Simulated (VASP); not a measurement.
**Charges calculation, with input and output: MoSCl$_{2}$O**

MoSCl$_{2}$O (5 atoms in the cell), computed with Kohn-Sham DFT of a periodic cell, PBE with TS, VASP PAW PBE potentials, recommended, no spin polarisation (VASP 6.6.1).

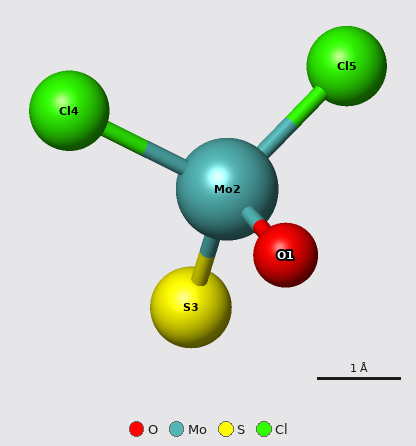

**Figure 1.** The input geometry (ball-and-stick view of the molecule without its box, seen at a tilt; atoms are numbered from 1 in the order of the input). Bond lengths as drawn: Cl–Mo 2.24 Å, Mo–O 1.66 Å and Mo–S 2.09 Å.

## Key numbers

```tsv
quantity	value
outcome	converged
electrons treated	40
free energy	−28.7381 eV
dispersion energy	−0.0462 eV
Fermi energy of the self-consistent step	−6.598 eV
gap on the k-point mesh	2.55 eV
largest force (length of the vector)	1.637 eV/Å
hardware	1 thread of Intel Xeon (Granite Rapids), 192 GiB of memory available, shared host
wall time	2.2 min
peak memory	1.5 GiB
```

## INCAR
```
PREC = Accurate ; ENCUT = 520
EDIFF = 1E-7 ; ISMEAR = 0
SIGMA = 0.01 ; LREAL = False
LASPH = True ; NELM = 60
ALGO = Normal ; ISIF = 2
LWAVE = False ; LCHARG = False
GGA = PE ; IVDW = 2
LORBIT = 10
```

## KPOINTS
```
regular mesh
0
Gamma
  1 1 1
```

## POSCAR
```
MoSCl2O
1.0
   13.0000000000      0.0000000000      0.0000000000
    0.0000000000     13.0000000000      0.0000000000
    0.0000000000      0.0000000000     12.0000000000
O Mo S Cl
1 1 1 2
Direct
    0.5198576900      0.4670153800      0.6040416700
    0.5199653800      0.4720692300      0.4659666700
    0.6344423100      0.3714461500      0.4096083300
    0.3675576900      0.4189384600      0.4016250000
    0.5585653800      0.6317846200      0.4109416700
```

Command:
```bash
cat potpaw_PBE.64/O/POTCAR potpaw_PBE.64/Mo_sv/POTCAR potpaw_PBE.64/S/POTCAR potpaw_PBE.64/Cl/POTCAR > POTCAR
mpirun -np 1 vasp_gam > vasp.out
```

## OSZICAR
```
N       E                     dE             d eps       ncg     rms          rms(c)
DAV:   1     0.366446287341E+03    0.36645E+03   -0.14179E+04    64   0.107E+03
DAV:   2     0.888099848496E+02   -0.27764E+03   -0.27515E+03    88   0.197E+02
DAV:   3    -0.232678665058E+02   -0.11208E+03   -0.11194E+03    56   0.111E+02
DAV:   4    -0.336855526364E+02   -0.10418E+02   -0.10373E+02    64   0.430E+01
DAV:   5    -0.338401978294E+02   -0.15465E+00   -0.15451E+00    64   0.500E+00    0.432E+01
DAV:   6    -0.308035671902E+02    0.30366E+01   -0.60218E+01    48   0.438E+01    0.138E+01
DAV:   7    -0.298439977963E+02    0.95957E+00   -0.38703E+01    72   0.377E+01    0.155E+01
DAV:   8    -0.286966202639E+02    0.11474E+01   -0.41874E+00    48   0.140E+01    0.272E+00
DAV:   9    -0.286928041132E+02    0.38162E-02   -0.63425E-01    72   0.483E+00    0.134E+00
DAV:  10    -0.286887104643E+02    0.40936E-02   -0.48944E-02    72   0.133E+00    0.770E-01
DAV:  11    -0.286882109980E+02    0.49947E-03   -0.16965E-02    64   0.741E-01    0.254E-01
DAV:  12    -0.286885935794E+02   -0.38258E-03   -0.12017E-03    64   0.237E-01    0.102E-01
DAV:  13    -0.286890803374E+02   -0.48676E-03   -0.59636E-04    72   0.139E-01    0.349E-02
DAV:  14    -0.286899218952E+02   -0.84156E-03   -0.15338E-04    64   0.728E-02    0.171E-02
DAV:  15    -0.286906301395E+02   -0.70824E-03   -0.95366E-05    56   0.415E-02    0.159E-02
DAV:  16    -0.286911678089E+02   -0.53767E-03   -0.63307E-05    64   0.347E-02    0.122E-02
DAV:  17    -0.286914530738E+02   -0.28526E-03   -0.21196E-05    64   0.199E-02    0.517E-03
DAV:  18    -0.286916167800E+02   -0.16371E-03   -0.78663E-06    64   0.128E-02    0.295E-03
DAV:  19    -0.286917594781E+02   -0.14270E-03   -0.99043E-06    56   0.124E-02    0.335E-03
DAV:  20    -0.286918021484E+02   -0.42670E-04   -0.16511E-06    64   0.474E-03    0.177E-03
DAV:  21    -0.286918325266E+02   -0.30378E-04   -0.15171E-06    48   0.440E-03    0.543E-04
DAV:  22    -0.286918411604E+02   -0.86338E-05   -0.18220E-07    56   0.188E-03    0.572E-04
DAV:  23    -0.286918491099E+02   -0.79494E-05   -0.23596E-07    48   0.162E-03    0.410E-04
DAV:  24    -0.286918507167E+02   -0.16069E-05    0.11796E-08    48   0.652E-04    0.187E-04
DAV:  25    -0.286918517244E+02   -0.10077E-05    0.13434E-08    40   0.568E-04    0.719E-05
DAV:  26    -0.286918519864E+02   -0.26197E-06    0.31300E-08    40   0.312E-04    0.535E-05
DAV:  27    -0.286918520973E+02   -0.11091E-06    0.35250E-08    24   0.201E-04    0.270E-05
DAV:  28    -0.286918521237E+02   -0.26399E-07    0.37302E-08    24   0.123E-04
   1 F= -.28738086E+02 E0= -.28738086E+02  d E =-.138570E-22
```

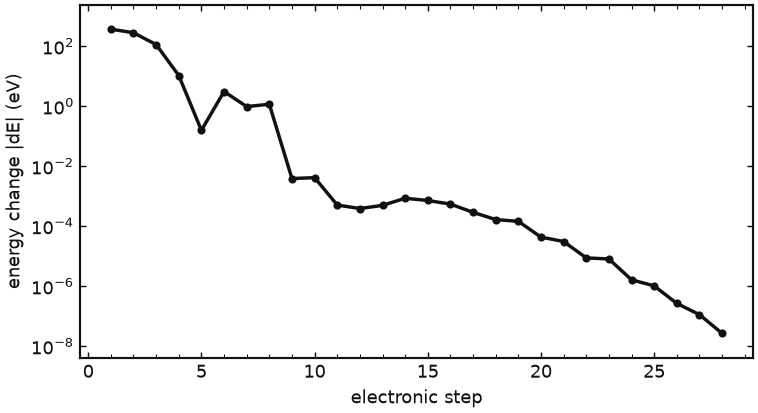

**Figure 2.** Convergence of the self-consistent field: energy change |dE| against the electronic step. It takes 28 electronic steps. The density is held fixed in the first few steps, and dE rises again when its update begins.

## Parts of OUTCAR
```
PREC = Accurate
   ENCUT = 520
   EDIFF = 1E-7
   ISMEAR = 0
   LREAL = False
   LASPH = True
   NELM = 60
   ISIF = 2
   GGA = PE
   IVDW = 2
   LORBIT = 10
  IVDW =   2
  VDW_C6AU =     15.600  1028.730   134.000    94.600 au
  VDW_ALPHA =    5.400  88.420  19.600  15.000 au
  VDW_R0AU =    3.194   4.101   3.855   3.704 au
  VDW_RADIUS =    50.000 A
  VDW_IDAMPF =  0
  VDW_S6 =     1.000
  VDW_SR =     0.940
  VDW_D =    20.000

 ion  position               nearest neighbor table
   1  0.520  0.467  0.604-   2 1.66
   2  0.520  0.472  0.466-   1 1.66   3 2.09   4 2.24   5 2.24
   3  0.634  0.371  0.410-   2 2.09
   4  0.368  0.419  0.402-   2 2.24
   5  0.559  0.632  0.411-   2 2.24

  LATTYP: Found a simple tetragonal cell.
 ALAT       =    13.0000000000
 C/A-ratio  =     0.9230769231

  Lattice vectors:

 A1 = (  13.0000000000,   0.0000000000,   0.0000000000)
 A2 = (   0.0000000000,  13.0000000000,   0.0000000000)
 A3 = (   0.0000000000,   0.0000000000,  12.0000000000)

Analysis of symmetry for initial positions (statically):
=====================================================================
 Subroutine PRICEL returns:
 Original cell was already a primitive cell.

 Routine SETGRP: Setting up the symmetry group for a
 simple tetragonal supercell.

 Subroutine GETGRP returns: Found  1 space group operations
 (whereof  1 operations were pure point group operations)
 out of a pool of 16 trial point group operations.

The static configuration has the point symmetry C_1 .

Analysis of symmetry for dynamics (positions and initial velocities):
=====================================================================
 Subroutine PRICEL returns:
 Original cell was already a primitive cell.

 Routine SETGRP: Setting up the symmetry group for a
 simple tetragonal supercell.

 Subroutine GETGRP returns: Found  1 space group operations
 (whereof  1 operations were pure point group operations)
 out of a pool of 16 trial point group operations.

The dynamic configuration has the point symmetry C_1 .

 Subroutine INISYM returns: Found  1 space group operations
 (whereof  1 operations are pure point group operations),
 and found     1 'primitive' translations

----------------------------------------------------------------------------------------

                                     Primitive cell

  volume of cell :    2028.0000

  direct lattice vectors                    reciprocal lattice vectors
    13.000000000  0.000000000  0.000000000     0.076923077  0.000000000  0.000000000
     0.000000000 13.000000000  0.000000000     0.000000000  0.076923077  0.000000000
     0.000000000  0.000000000 12.000000000     0.000000000  0.000000000  0.083333333

  length of vectors
    13.000000000 13.000000000 12.000000000     0.076923077  0.076923077  0.083333333

  position of ions in fractional coordinates (direct lattice)
     0.519857690  0.467015380  0.604041670
     0.519965380  0.472069230  0.465966670
     0.634442310  0.371446150  0.409608330
     0.367557690  0.418938460  0.401625000
     0.558565380  0.631784620  0.410941670

  ion indices of the primitive-cell ions
   primitive index   ion index
                 1           1
                 2           2
                 3           3
                 4           4
                 5           5

----------------------------------------------------------------------------------------

 KPOINTS: regular mesh

Automatic generation of k-mesh.
 Grid dimensions read from file:
 generate k-points for:    1    1    1

 Generating k-lattice:

  Cartesian coordinates                     Fractional coordinates (reciprocal lattice)
     0.076923077  0.000000000  0.000000000     1.000000000  0.000000000  0.000000000
     0.000000000  0.076923077  0.000000000     0.000000000  1.000000000  0.000000000
     0.000000000  0.000000000  0.083333333     0.000000000  0.000000000  1.000000000

  Length of vectors
     0.076923077  0.076923077  0.083333333

  Shift w.r.t. Gamma in fractional coordinates (k-lattice)
     0.000000000  0.000000000  0.000000000

 Subroutine IBZKPT returns following result:
 ===========================================

 Found      1 irreducible k-points:

 Following reciprocal coordinates:
            Coordinates               Weight
  0.000000  0.000000  0.000000      1.000000
   k-points           NKPTS =      1   k-points in BZ     NKDIM =      1   number of bands    NBANDS=     24
   number of dos      NEDOS =    301   number of ions     NIONS =      5
   total plane-waves  NPLWV = 864360
   dimension x,y,z NGX =    98 NGY =   98 NGZ =   90
   dimension x,y,z NGXF=   196 NGYF=  196 NGZF=  180
   ions per type =               1   1   1   2
   NGX,Y,Z   is equivalent  to a cutoff of  12.53, 12.53, 12.47 a.u.
   NGXF,Y,Z  is equivalent  to a cutoff of  25.06, 25.06, 24.94 a.u.
 SYSTEM =  unknown system
   PREC   = accura    normal or accurate (medium, high low for compatibility)
   ISTART =      0    job   : 0-new  1-cont  2-samecut
   ICHARG =      2    charge: 1-file 2-atom 10-const
   ISPIN  =      1    spin polarized calculation?
   LNONCOLLINEAR =      F non collinear calculations
   LSORBIT =      F    spin-orbit coupling
   LASPH  =      T    aspherical Exc in radial PAW
   ENCUT  =  520.0 eV  38.22 Ry    6.18 a.u.  24.17 24.17 22.31*2*pi/ulx,y,z
   NELM   =     60;   NELMIN=  2; NELMDL= -5     # of ELM steps
   EDIFF  = 0.1E-06   stopping-criterion for ELM
   LREAL  =      F    real-space projection
   EDIFFG = 0.1E-05   stopping-criterion for IOM
   NSW    =      0    number of steps for IOM
   IBRION =     -1    ionic relax: 0-MD 1-quasi-New 2-CG
   NFREE  =      0    steps in history (QN), initial steepest desc. (CG)
   ISIF   =      2    stress and relaxation
   ISYM   =      2    0-nonsym 1-usesym 2-fastsym
   POTIM  = 0.5000    time-step for ionic-motion
   TEBEG  =    0.0;   TEEND  =   0.0 temperature during run
   PSTRESS=    0.0 pullay stress
   NELECT =      40.0000    total number of electrons
   NUPDOWN=      -1.0000    fix difference up-down
   EMIN   =  10.00;   EMAX   =-10.00  energy-range for DOS
   EFERMI =   0.00;   METHOD = LEGACY
   ISMEAR =     0;   SIGMA  =   0.01  broadening in eV -4-tet -1-fermi 0-gaus
   EFERMI_NEDOS =   21; number of points for ismear=-14 and -15
   IALGO  =     38    algorithm
   IMIX   =      4    mixing-type and parameters
     AMIX     =   0.40;   BMIX     =  1.00
     AMIX_MAG =   1.60;   BMIX_MAG =  1.00
  volume/ion in A,a.u.               =     405.60      2737.12
  Fermi-wavevector in a.u.,A,eV,Ry     =   0.442322  0.835868  2.661967  0.195649
  Thomas-Fermi vector in A             =   1.418154
   LORBIT       =     10    0 simple, 1 ext, 2 COOP (PROOUT), +10 PAW based schemes
   GGA     = PE    functional components
   LHFCALC =     F    Hartree Fock is set to
   AEXX    =    0.0000 exact exchange contribution
   IVDW    =     2    specifies the selected vdW correction
   LEPSILON=     F    determine dielectric tensor
   LRPA    =     F    only Hartree local field effects (RPA)
 non-spin polarized calculation
 Gauss-broadening in eV      SIGMA  =   0.01
  energy-cutoff  :      520.00
  volume of cell :     2028.00
 maximum number of plane-waves:     27285
 NGX is ok and might be reduce to    98
   NGX = 49   NGY = 49   NGZ = 45

 number of electron      39.9999999 magnetization

 Free energy of the ion-electron system (eV)
  ---------------------------------------------------
  ext. energy  EPLUGINS =         0.00000000
  ---------------------------------------------------
  free energy    TOTEN  =       -28.69185212 eV

  energy without entropy =      -28.69185212  energy(sigma->0) =      -28.69185212

 E-fermi :  -6.5982     XC(G=0):  -0.9270     alpha+bet : -0.4776

 val. band max:       -6.6671351998   @ k =   0.0000   0.0000   0.0000
 cond. band min:      -4.1183993815   @ k =   0.0000   0.0000   0.0000
 fundamental gap:      2.5487358183
 Fermi energy:        -6.5982470889

 k-point     1 :       0.0000    0.0000    0.0000
  band No.  band energies     occupation
      1     -67.6532      2.00000
      2     -42.3239      2.00000
      3     -41.7541      2.00000
      4     -41.7045      2.00000
      5     -23.2637      2.00000
      6     -20.6526      2.00000
      7     -20.5273      2.00000
      8     -17.0356      2.00000
      9     -10.5401      2.00000
     10     -10.4621      2.00000
     11     -10.3102      2.00000
     12      -9.8392      2.00000
     13      -9.7892      2.00000
     14      -9.1623      2.00000
     15      -8.5979      2.00000
     16      -8.3136      2.00000
     17      -8.0800      2.00000
     18      -8.0210      2.00000
     19      -7.1879      2.00000
     20      -6.6671      2.00000
     21      -4.1184      0.00000
     22      -3.8382      0.00000
     23      -2.8714      0.00000
     24      -2.3188      0.00000

------------------------ aborting loop because EDIFF is reached ----------------------------------------

  Hirshfeld charges:
            ion         q(e)
   ------------------------------
      1     O       -0.24908482
      2     Mo       0.60901432
      3     S       -0.13906890
      4     Cl      -0.11040675
      5     Cl      -0.11045384

  Tkatchenko/Scheffler method for vdW energy calculation

  Number of pair interactions contributing to vdW energy:    3865

  Edisp (eV):   -0.04623

  FORCE on cell =-STRESS in cart. coord.  units (eV):
  Direction    XX          YY          ZZ          XY          YZ          ZX
  --------------------------------------------------------------------------------------
  -------------------------------------------------------------------------------------
  Total       1.53273     1.43981     2.96423    -0.37627     0.09189    -0.18614
  in kB       1.21090     1.13749     2.34183    -0.29727     0.07259    -0.14706
  external pressure =        1.56 kB  Pullay stress =        0.00 kB

 VOLUME and BASIS-vectors are now :
 -----------------------------------------------------------------------------
  energy-cutoff  :      520.00
  volume of cell :     2028.00
      direct lattice vectors                 reciprocal lattice vectors
    13.000000000  0.000000000  0.000000000     0.076923077  0.000000000  0.000000000
     0.000000000 13.000000000  0.000000000     0.000000000  0.076923077  0.000000000
     0.000000000  0.000000000 12.000000000     0.000000000  0.000000000  0.083333333

 POSITION                                       TOTAL-FORCE (eV/Angst)
 -----------------------------------------------------------------------------------
      6.75815      6.07120      7.24850         0.008016     -0.073876      1.635804
      6.75955      6.13690      5.59160        -0.354415      0.365830     -1.170827
      8.24775      4.82880      4.91530         0.598716     -0.527354     -0.247488
      4.77825      5.44620      4.81950        -0.336407     -0.116495     -0.118159
      7.26135      8.21320      4.93130         0.084090      0.351896     -0.099329
 -----------------------------------------------------------------------------------
    total drift:                               -0.000452     -0.000023     -0.000361

  FREE ENERGIE OF THE ION-ELECTRON SYSTEM (eV)
  ---------------------------------------------------
  free  energy   TOTEN  =       -28.7380855154 eV

  energy  without entropy=      -28.7380855154  energy(sigma->0) =      -28.73808552

 total charge

# of ion       s       p       d       tot
------------------------------------------
    1        1.614   3.363   0.000   4.978
    2        2.425   6.282   4.108  12.814
    3        1.374   2.343   0.000   3.718
    4        1.607   3.509   0.000   5.116
    5        1.607   3.509   0.000   5.116
--------------------------------------------------
tot          8.628  19.006   4.108  31.742
```

## CONTCAR
```
MoSCl2O
   1.00000000000000
    13.0000000000000000    0.0000000000000000    0.0000000000000000
     0.0000000000000000   13.0000000000000000    0.0000000000000000
     0.0000000000000000    0.0000000000000000   12.0000000000000000
  O               Mo              S               Cl
     1     1     1     2
Direct
     0.5198576900000020    0.4670153799999994    0.6040416700000009
     0.5199653800000021    0.4720692300000024    0.4659666700000002
     0.6344423099999972    0.3714461499999970    0.4096083299999975
     0.3675576899999982    0.4189384599999997    0.4016250000000028
     0.5585653799999974    0.6317846199999977    0.4109416699999997

  0.00000000E+00  0.00000000E+00  0.00000000E+00
  0.00000000E+00  0.00000000E+00  0.00000000E+00
  0.00000000E+00  0.00000000E+00  0.00000000E+00
  0.00000000E+00  0.00000000E+00  0.00000000E+00
  0.00000000E+00  0.00000000E+00  0.00000000E+00
```

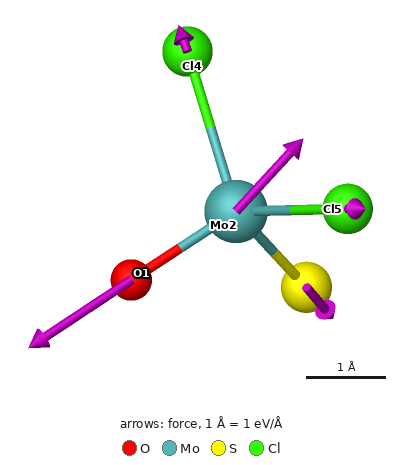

**Figure 3.** Forces on the atoms as pink arrows (ball-and-stick view of the molecule without its box, seen at a tilt; atoms are numbered from 1 in the order of the input). The largest act on O1 (1.64 eV/Å); Mo2 (1.28 eV/Å); S3 (0.84 eV/Å). The geometry is not a stationary point of this energy.

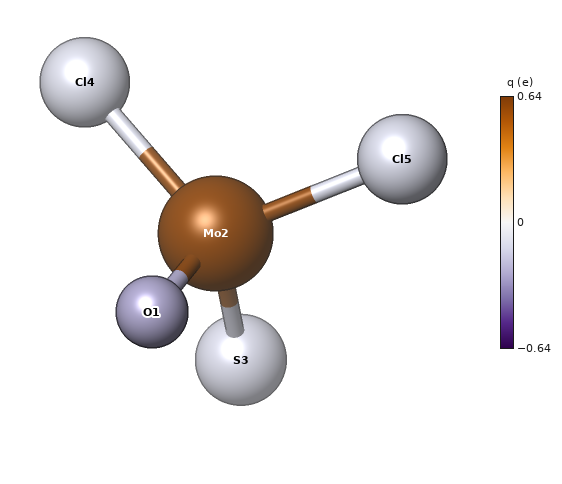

**Figure 4.** Hirshfeld charges, as the colour of each atom (ball-and-stick view of the molecule without its box, seen at a tilt; atoms are numbered from 1 in the order of the input). By element: O −0.25, Mo +0.61, S −0.14 and Cl −0.11 e.
